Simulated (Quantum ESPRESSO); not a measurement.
# Band gap under strain: Ga₂S₂ monolayer

Runs of a Ga₂S₂ monolayer, by PBE in Quantum ESPRESSO; each point is a run of its own.

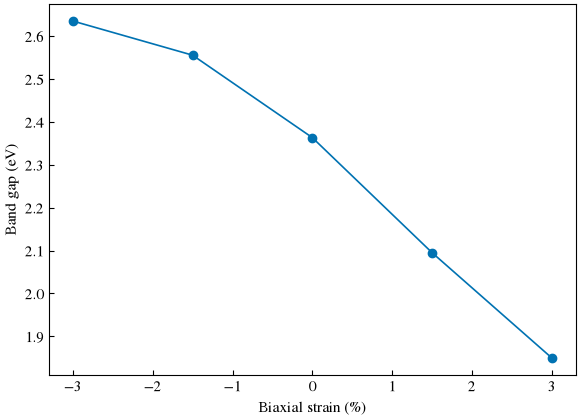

The gap is 2.36 eV in the starting cell, from which the strain counts, 2.64 eV at −3 % and 1.85 eV at +3 %. The gaps are taken between the mesh's k-points, so a finer mesh can make them a little smaller.

Values given without a source come from calculations.

Measured cost: 8.2 min on 2 MPI ranks of Arm Neoverse V1, shared host (Quantum ESPRESSO, whole script of 5 runs, PBE, GaS, k-mesh 12×12×1, cutoff 40 Ry).

[This study's Quantum ESPRESSO runs used version 7.5.]
